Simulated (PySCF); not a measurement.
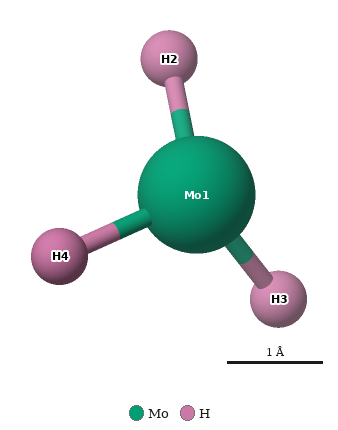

Fig. 1: The structure (ball-and-stick view, seen at a tilt; atoms are numbered from 1 in the order of the input). Sticks mark near contacts. Bond lengths as drawn: H–Mo 1.69 Å.

## Frequency calculation, with input and output: MoH$_{3}$

- system: MoH$_{3}$, multiplicity 2
- method: UKS-based PBE0, Mo def2-TZVP with ECP28, H def2-TZVP; non-relativistic Hamiltonian with a scalar-relativistic core potential; density fitting (PySCF 2.14.0)

### The input
```python
from pyscf import gto, scf, dft
mol = gto.M(atom='''
Mo    -0.000279    -0.000000    -0.015164
H      1.610138     0.000000     0.492498
H     -0.791515     1.404950     0.490318
H     -0.791515    -1.404950     0.490318''',
    basis={'Mo': 'def2-TZVP', 'H': 'def2-TZVP'},
    ecp={'Mo': 'def2-TZVP'},
    charge=0, spin=1)
mf = dft.UKS(mol, xc='PBE0')
mf.grids.atom_grid = (75, 302)
aux = {'Mo': 'def2-universal-JKFIT', 'H': 'def2-universal-JKFIT'}
mf = mf.density_fit(auxbasis=aux)
mf.conv_tol = 1e-09
mf.diis_space = 10
mf.max_cycle = 60
mf.verbose = 4
mf.kernel()
```

The script is an equivalent of the set-up of the self-consistent field. The run itself was carried out by a driver, which started from the orbitals of the step before it where there was one and computed the further properties.

Launch command:
```bash
OMP_NUM_THREADS=2 python axn.py task.json out
```

### What the program printed
```
init E= -69.8480552890586
  alpha nocc = 9  HOMO = -0.236201295600852  LUMO = -0.0704210855431989
  beta  nocc = 8  HOMO = -0.226033582480612  LUMO = -0.0717246783421765
  HOMO = -0.226033582481  LUMO = -0.0717246783422  gap/eV = 4.19896
cycle= 1 E= -69.8480552890589  delta_E= -3.41e-13  |g|= 1.29e-07  |ddm|= 2.99e-07
  alpha nocc = 9  HOMO = -0.236201248150879  LUMO = -0.0704210395678078
  beta  nocc = 8  HOMO = -0.226033532909327  LUMO = -0.0717246362614816
  HOMO = -0.226033532909  LUMO = -0.0717246362615  gap/eV = 4.19896
Extra cycle  E= -69.8480552890587  delta_E= 2.27e-13  |g|= 1.91e-07  |ddm|= 3.09e-07
converged SCF energy = -69.8480552890587  <S^2> = 1.7532189  2S+1 = 2.8307023
```

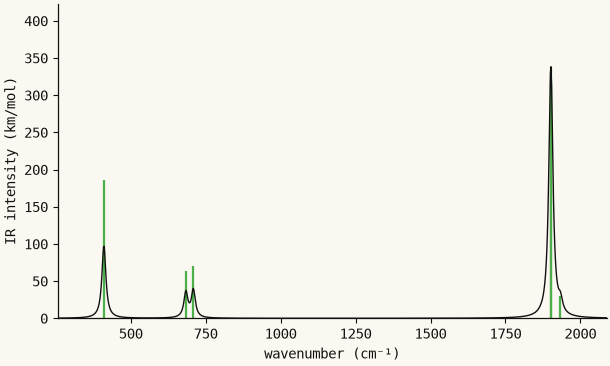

Fig. 2: Harmonic infrared spectrum, unscaled: sticks (degenerate modes added up, dark ones marked on the axis) with a Lorentzian envelope of 16 cm⁻¹ full width, scaled to the tallest stick. 6 modes from 410 to 1933 cm⁻¹, none imaginary. The strongest line is at 1903 cm⁻¹ (338 km/mol). All modes, in cm⁻¹ (km/mol): 410 (186), 684 (64), 709 (70), 1900 (320), 1903 (338), 1933 (30).

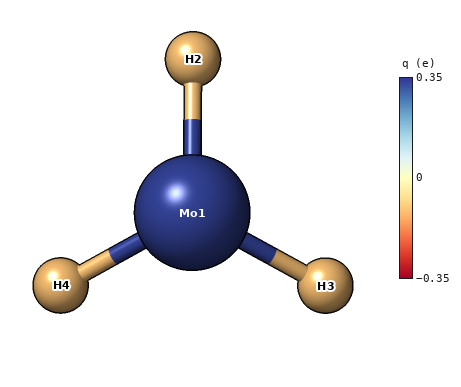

Fig. 3: Mulliken charges, as the colour of each atom (ball-and-stick view, seen on its broad side; atoms are numbered from 1 in the order of the input). By element: Mo +0.33 and H −0.11 e.

### Results in brief

- outcome: converged
- total energy: −69.848055 hartree
- ⟨S²⟩: 1.753
- zero-point energy: 0.017174 hartree
- dipole moment: 2.02 D
- wavenumbers, lowest and highest: 410 and 1933 cm⁻¹
- hardware: 2 threads of Arm Neoverse V2, 24 GiB of memory available, shared host
- wall time: 31 s (CPU time 56 s)
- peak memory: 0.75 GiB

Checks after the run noted: spin contamination. ⟨S²⟩ is 1.75 against 0.75 for a pure state: the solution is spin-contaminated.
